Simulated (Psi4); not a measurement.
## Run report: CH₅FOSn, single-point calculation

CH₅FOSn, SMILES FC[O][SnH3], computed with BP86/def2-SVP, RKS, core potentials def2 (Psi4 1.11).

The geometry comes from this level: PBE0-D4/def2-TZVP.

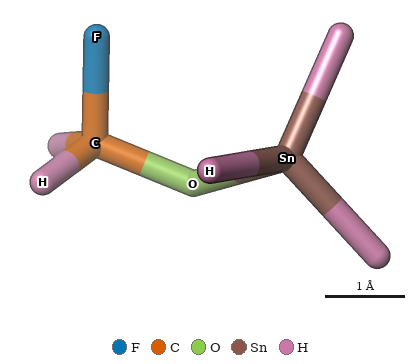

The structure as given in the input (stick view, seen at a tilt). Sticks mark near contacts. Bond lengths as drawn: C–F 1.40 Å, C–H 1.10 Å, C–O 1.35 Å, H–Sn 1.70 Å and O–Sn 1.99 Å.

**Results in brief**

```tsv
quantity	value
outcome	converged
total energy	−430.399491 hartree
basis functions	93
HOMO	−6.36 eV
LUMO	−1.06 eV
dipole moment	1.45 D
hardware	1 thread of Intel Xeon @ 2.60GHz (Ice Lake), 24 GiB of memory available, shared host
wall time	20 s
peak memory	1.3 GiB
```

These settings are looser than, or depart from, a standard set-up, so the numbers are not reference values for this system.

**The input (job.py)**
```python
import psi4

psi4.set_memory(1600000000)
psi4.set_num_threads(1)
psi4.set_output_file('run.log', False)

molecule = psi4.geometry("""
F     -0.596800     1.754200     0.031500
C     -1.291500     0.566100     0.277800
O     -0.736000    -0.463400    -0.405000
Sn     1.239300    -0.701500    -0.319700
H     -1.258800     0.434000     1.369300
H     -2.319100     0.724600    -0.066100
H      1.690100    -0.390300     1.294800
H      1.407800    -2.333100    -0.765300
H      1.953500     0.363100    -1.434400
units angstrom
symmetry c1
""")

psi4.set_options({
    'basis': 'def2-SVP',
    'puream': True,
    'scf_type': 'direct',
    'dft_radial_points': 99,
    'dft_spherical_points': 590,
    'ints_tolerance': 0.0001,
    'maxiter': 60,
})

e_tot = psi4.energy('bp86')
print(f'bp86 energy: {e_tot:.10f} Eh')
```

Run as:
```bash
python job.py
```

**Output**
```
h
    h
    h

    -----------------------------------------------------------------------

    Memory:     1.5 GiB
    Threads:    1
                ecpint, einsums, f̶o̶r̶t̶e̶, gauxc, gcp, g̶d̶m̶a̶, geometric, g̶p̶u̶_̶d̶f̶c̶c̶,
                i̶n̶t̶e̶g̶r̶a̶t̶o̶r̶x̶x̶, i̶p̶i̶, libefp, m̶d̶i̶, m̶p̶2̶d̶, m̶r̶c̶c̶, ooo,
                o̶p̶e̶n̶f̶e̶r̶m̶i̶o̶n̶p̶s̶i̶4̶, pcmsolver, p̶s̶i̶4̶f̶o̶c̶k̶c̶i̶, p̶s̶i̶x̶a̶s̶,
                p̶y̶e̶i̶n̶s̶u̶m̶s̶, r̶e̶s̶p̶, s̶i̶m̶i̶n̶t̶, s̶n̶s̶m̶p̶2̶,
                v̶2̶r̶d̶m̶_̶c̶a̶s̶s̶c̶f̶

   => Loading Basis Set <=

    Name: DEF2-SVP
    Role: ORBITAL
    Keyword: BASIS

    !!!  WARNING: ECP capability is in beta. Please check occupations closely.  !!!

         ---------------------------------------------------------
                                   SCF
                              RKS Reference
                        1 Threads,   1525 MiB Core
         ---------------------------------------------------------

  ==> Geometry <==

    Molecular point group: c1
    Full point group: C1

    Geometry (in Angstrom), charge = 0, multiplicity = 1:

       Center              X                  Y                   Z               Mass
    ------------   -----------------  -----------------  -----------------  -----------------
         F           -1.245135446146     2.060213616522     0.266922058030    18.998403162730
         C           -1.939835446146     0.872113616522     0.513222058030    12.000000000000
         O           -1.384335446146    -0.157386383478    -0.169577941970    15.994914619570
         SN           0.590964553854    -0.395486383478    -0.084277941970   119.902201630000
         H           -1.907135446146     0.740013616522     1.604722058030     1.007825032230
         H           -2.967435446146     1.030613616522     0.169322058030     1.007825032230
         H            1.041764553854    -0.084286383478     1.530222058030     1.007825032230
         H            0.759464553854    -2.027086383478    -0.529877941970     1.007825032230
         H            1.305164553854     0.669113616522    -1.198977941970     1.007825032230

  Running in c1 symmetry.

  Rotational constants: A =      0.37165  B =      0.06657  C =      0.05958 [cm^-1]
  Rotational constants: A =  11141.87528  B =   1995.83000  C =   1786.29513 [MHz]
  Nuclear repulsion =  215.208411609404635

  Charge       = 0
  Multiplicity = 1
  Electrons    = 50
  Nalpha       = 25
  Nbeta        = 25

  ==> Algorithm <==

  SCF Algorithm Type is DIRECT.
  DIIS enabled.
  MOM disabled.
  Fractional occupation disabled.
  Guess Type is SAD.
  Energy threshold   = 1.00e-06
  Density threshold  = 1.00e-06
  Integral threshold = 1.00e-04

  ==> Primary Basis <==

  Basis Set: DEF2-SVP
    Blend: DEF2-SVP
    Number of shells: 43
    Number of basis functions: 93
    Number of Cartesian functions: 98
    Spherical Harmonics?: true
    Max angular momentum: 2

  Core potential: DEF2-SVP
    Number of shells: 4
    Number of ECP primitives: 18
    Number of ECP core electrons: 28
    Max angular momentum: 3

  ==> DFT Potential <==

   => LibXC <=

    Version 7.1.2

   => Composite Functional: BP86 <=

    BP86 GGA Exchange-Correlation Functional

    Deriv               =              1
    GGA                 =           TRUE
    Meta                =          FALSE

    Exchange Hybrid     =          FALSE
    MP2 Hybrid          =          FALSE

   => Exchange Functionals <=

    1.0000     XC_GGA_X_B88

   => Correlation Functionals <=

    1.0000     XC_GGA_C_P86

   => LibXC Density Thresholds  <==

    XC_GGA_C_P86:  1.00E-15
    XC_GGA_X_B88:  1.00E-15

   => Molecular Quadrature <=

    Radial Scheme          =       TREUTLER
    Pruning Scheme         =           NONE
    Nuclear Scheme         =       TREUTLER

    Blocking Scheme        =         OCTREE
    BS radius alpha        =              1
    Pruning alpha          =              1
    Radial Points          =             99
    Spherical Points       =            590
    Total Points           =         498781
    Total Blocks           =           3535
    Max Points             =            256
    Max Functions          =             92
    Weights Tolerance      =       1.00E-15

   => Loading Basis Set <=

    Name: (DEF2-SVP AUX)
    Role: JKFIT
    Keyword: DF_BASIS_SCF

  Starting with a DF guess...

  ==> Integral Setup <==

  DFHelper Memory: AOs need 0.032 GiB; user supplied 0.110 GiB.
  SCF_SUBTYPE=INCORE selected. In-core MEM_DF algorithm will be used.
  Using in-core AOs.

  ==> MemDFJK: Density-Fitted J/K Matrices <==

    J tasked:                   Yes
    K tasked:                    No
    wK tasked:                   No
    Memory [MiB]:               112
    Algorithm:                 Core
    Schwarz Cutoff:           1E-04
    Mask sparsity (%):      19.2623
    Fitting Condition:        1E-10

   => Auxiliary Basis Set <=

  Basis Set: (DEF2-SVP AUX)
    Blend: DEF2-UNIVERSAL-JKFIT
    Number of shells: 151
    Number of basis functions: 537
    Number of Cartesian functions: 684
    Spherical Harmonics?: true
    Max angular momentum: 5

  Cached 100.0% of DFT collocation blocks in 1.008 [GiB].

  Minimum eigenvalue in the overlap matrix is 9.8273520331E-03.
  Reciprocal condition number of the overlap matrix is 2.0284421983E-03.
    Using symmetric orthogonalization.

  ==> Pre-Iterations <==

  SCF Guess: Superposition of Atomic Densities via on-the-fly atomic UHF (no occupation information).

   -------------------------
    Irrep   Nso     Nmo
   -------------------------
     A         93      93
   -------------------------
    Total      93      93
   -------------------------

  ==> Iterations <==

                           Total Energy        Delta E     RMS |[F,P]|

   @DF-RKS iter SAD:  -428.95991810928786   -4.28960e+02   0.00000e+00
   @DF-RKS iter   1:  -430.15440886651828   -1.19449e+00   7.87809e-03 DIIS/ADIIS
   @DF-RKS iter   2:  -428.78538784384011    1.36902e+00   1.96947e-02 DIIS/ADIIS
   @DF-RKS iter   3:  -430.37279911795559   -1.58741e+00   2.60643e-03 DIIS/ADIIS
   @DF-RKS iter   4:  -430.39399727892146   -2.11982e-02   1.39396e-03 DIIS/ADIIS
   @DF-RKS iter   5:  -430.39969905352041   -5.70177e-03   4.25343e-04 DIIS/ADIIS
   @DF-RKS iter   6:  -430.40028615807915   -5.87105e-04   1.16262e-04 DIIS/ADIIS
   @DF-RKS iter   7:  -430.40033860964701   -5.24516e-05   3.31718e-05 DIIS
   @DF-RKS iter   8:  -430.40034208848590   -3.47884e-06   9.29721e-06 DIIS
   @DF-RKS iter   9:  -430.40034243022416   -3.41738e-07   1.16675e-06 DIIS
   @DF-RKS iter  10:  -430.40034243684687   -6.62271e-09   1.67124e-07 DIIS

  DF guess converged.

  ==> DirectJK: Integral-Direct J/K Matrices <==

    J tasked:                  Yes
    K tasked:                   No
    wK tasked:                  No
    Integrals threads:           1
    Screening Type:           CSAM
    Screening Cutoff:        1E-04
    Incremental Fock:           No

   @RKS iter  11:  -430.39854450777005   -4.30399e+02   5.68971e-04 DIIS/ADIIS
   @RKS iter  12:  -430.39948996767549   -9.45460e-04   1.82736e-05 DIIS
   @RKS iter  13:  -430.39948847882141    1.48885e-06   2.79937e-05 DIIS
   @RKS iter  14:  -430.39949100547352   -2.52665e-06   9.27481e-06 DIIS
   @RKS iter  15:  -430.39949125162110   -2.46148e-07   2.42280e-06 DIIS
   @RKS iter  16:  -430.39949126793010   -1.63090e-08   9.40702e-07 DIIS
  Energy and wave function converged.

  ==> Post-Iterations <==

   Electrons on quadrature grid:
      Ntotal   =   49.9999978236 ; deviation = -2.176e-06

    Orbital Energies [Eh]
    ---------------------

    Doubly Occupied:

       1A    -24.263782     2A    -18.776796     3A    -10.020617
       4A     -4.917546     5A     -3.299801     6A     -3.296363
       7A     -3.295768     8A     -1.071464     9A     -0.977116
      10A     -0.961969    11A     -0.961142    12A     -0.957987
      13A     -0.957873    14A     -0.894892    15A     -0.592220
      16A     -0.496971    17A     -0.446434    18A     -0.444771
      19A     -0.414122    20A     -0.322772    21A     -0.316904
      22A     -0.307107    23A     -0.300309    24A     -0.266852
      25A     -0.233617

    Virtual:

      26A     -0.038967    27A     -0.021235    28A      0.021798
      29A      0.028128    30A      0.073096    31A      0.107763
      32A      0.110907    33A      0.148084    34A      0.182160
      35A      0.185939    36A      0.210543    37A      0.243682
      38A      0.292890    39A      0.302264    40A      0.402563
      41A      0.409567    42A      0.428995    43A      0.464773
      44A      0.474743    45A      0.548720    46A      0.583149
      47A      0.586856    48A      0.604728    49A      0.658559
      50A      0.677771    51A      0.756555    52A      0.931543
      53A      0.962826    54A      1.067998    55A      1.114343
      56A      1.175636    57A      1.292397    58A      1.292835
      59A      1.311753    60A      1.335229    61A      1.417127
      62A      1.464146    63A      1.482968    64A      1.547567
      65A      1.563968    66A      1.579696    67A      1.638559
      68A      1.672029    69A      1.693685    70A      1.754617
      71A      1.774824    72A      1.835118    73A      1.876601
      74A      1.898958    75A      1.949953    76A      2.041930
      77A      2.203538    78A      2.546745    79A      2.576555
      80A      2.674976    81A      2.763833    82A      2.802616
      83A      2.927426    84A      3.017923    85A      3.064255
      86A      3.201428    87A      3.246552    88A      3.360552
      89A      3.652801    90A     14.772341    91A     14.837545
      92A     15.153844    93A     51.947911

    Final Occupation by Irrep:
              A
    DOCC [    25 ]
    NA   [    25 ]
    NB   [    25 ]

  @RKS Final Energy:  -430.39949126793010

   => Energetics <=

    Nuclear Repulsion Energy =            215.2084116094046351
    One-Electron Energy =               -1102.0822464337168185
    Two-Electron Energy =                 500.9760141769978077
    DFT Exchange-Correlation Energy =     -44.5016706206157053
    Empirical Dispersion Energy =           0.0000000000000000
    VV10 Nonlocal Energy =                  0.0000000000000000
    Total Energy =                       -430.3994912679301024

Computation Completed

Properties will be evaluated at   0.000000,   0.000000,   0.000000 [a0]

Properties computed using the SCF density matrix

 Multipole Moments:

 ------------------------------------------------------------------------------------
     Multipole            Electronic (a.u.)      Nuclear  (a.u.)        Total (a.u.)
 ------------------------------------------------------------------------------------

 L = 1.  Multiply by 2.5417464519 to convert [e a0] to [Debye]
 Dipole X            :         43.2379796          -42.8719753            0.3660043
 Dipole Y            :        -27.0820560           26.7267383           -0.3553177
 Dipole Z            :         -7.0108322            7.2684591            0.2576269
 Magnitude           :                                                    0.5714730

 ------------------------------------------------------------------------------------

	total time  =         19 seconds =       0.32 minutes
```

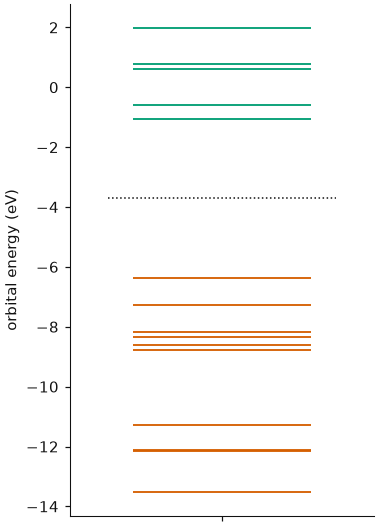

Orbital energies near the frontier; the dotted line parts filled from empty levels, and levels within 0.02 eV of each other stand side by side. Highest filled −6.36 eV, lowest empty −1.06 eV, 5.30 eV apart.
